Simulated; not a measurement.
```sh
dft run in.yaml --threads 2 --pin off --events-out ev --progress --plain --max-ram 4352MiB
```

```yaml
crystal:
  periodic: [false, false, false]
  atoms:
    - {symbol: C, position_ang: [-0.525700, 0.231912, 0.019839]}
    - {symbol: Mg, position_ang: [1.068309, -1.075842, -0.414592]}
    - {symbol: Cl, position_ang: [2.357411, -2.246754, 1.375518]}
    - {symbol: H, position_ang: [-1.020503, 0.691480, -0.857978]}
    - {symbol: H, position_ang: [1.704421, -1.754680, 2.379056]}
basis:
  gaussian: {orbitals: def2-TZVPP}
total_charge: 1
hamiltonian: {xc: {name: wB97M-V}}
```

What structure does this define?

It has 5 atoms: 1 carbon, 2 hydrogen, 1 chlorine and 1 magnesium (CH₂ClMg⁺). This geometry has Cs symmetry. All atoms lie on one plane. Coordination: 1 C bent; 1 Mg bent; 1 Cl bent.

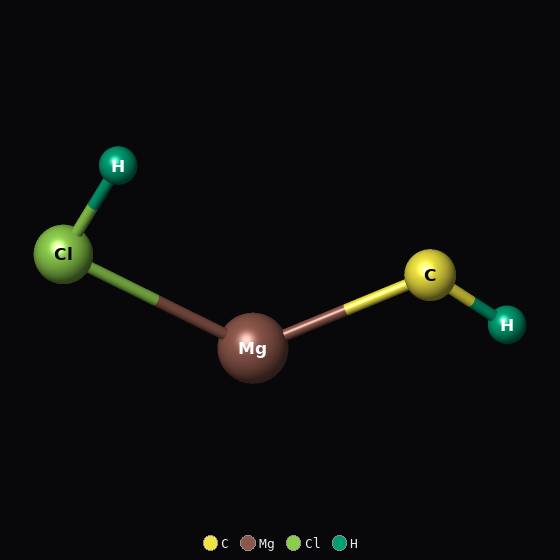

Cost: the wB97M-V/def2-TZVPP run behind this (5 atoms in its input) took 5.5 s on 2 threads of Arm Neoverse V2. The host was shared, and the program was a development build.
